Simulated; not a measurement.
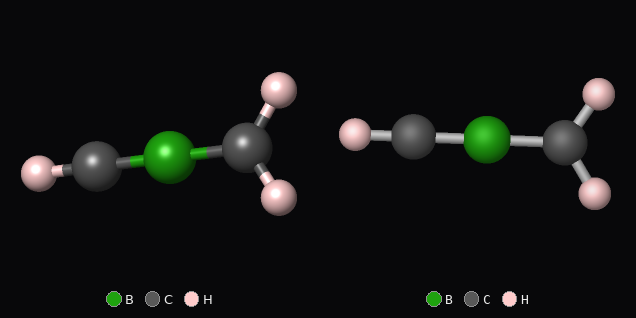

The same structure drawn twice, from different directions.

Computed geometry: PBE0-D4/def2-TZVP optimisation. No frequency run is at hand to confirm it as a minimum.

Question: What is the molecular formula?

Answer: C₂H₃B, 6 atoms: 2 carbon, 3 hydrogen and 1 boron.

Question: How many bonds of each kind are drawn?

Answer: 3 C–H, 2 C–B. Sticks follow a distance rule.

Timing: the PBE0-D4/def2-TZVP run behind this (6 atoms in its input) took 7 s (wall time) on 2 threads of Arm Neoverse V1. The host was shared, so the time is rough. The program was a development build.
